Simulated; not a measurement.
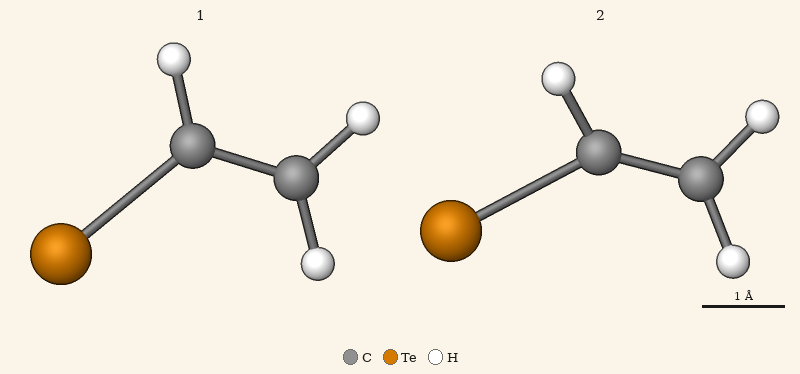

Two geometries of C2H3Te (multiplicity 2), drawn at one scale. One is the start of a relaxation, the other its converged end. The picture is a ball-and-stick view, seen face on.

Method: UKS PBE0/def2-SVP. (collinear spin; force threshold 0.02 eV/Å; at most 50 steps)

Which geometry has the lower energy?

Answer. Structure 1 is the relaxed one. The run was meant to prepare an end point of a later path (hydrogen shift) calculation, from a guessed geometry; whether the relaxed structure still is that end point isn't judged here. Over 6 geometry steps the energy falls by 68.2 kJ/mol. The largest force component goes from 2.1 to 0.019 eV/Å. An H atom moves most after the best rigid fit: 0.34 Å. By element the largest moves are H 0.34 Å, Te 0.31 Å, C 0.13 Å. Some distances before and after: H–Te 2.303 → 2.761 Å, C–C 1.303 → 1.343 Å, C–Te 2.050 → 2.089 Å, C–H 1.081 → 1.096 Å. Bond angles that change, for instance: Te–C–H 88.9° → 116.8°, C–C–Te 137.2° → 123.1°, C–C–H 133.1° → 120.2°.

The PBE0/def2-SVP relaxation behind this (6 atoms in its input) took 31 s of wall time on 2 threads of Arm Neoverse V1, with a peak memory of 0.19 GiB. The command was `dft run input.yaml --threads 2 --pin off --max-ram 3072MiB --backend cpu --events-out ev --progress --plain --runs-dir out`. The host was shared, and the program was a development build.
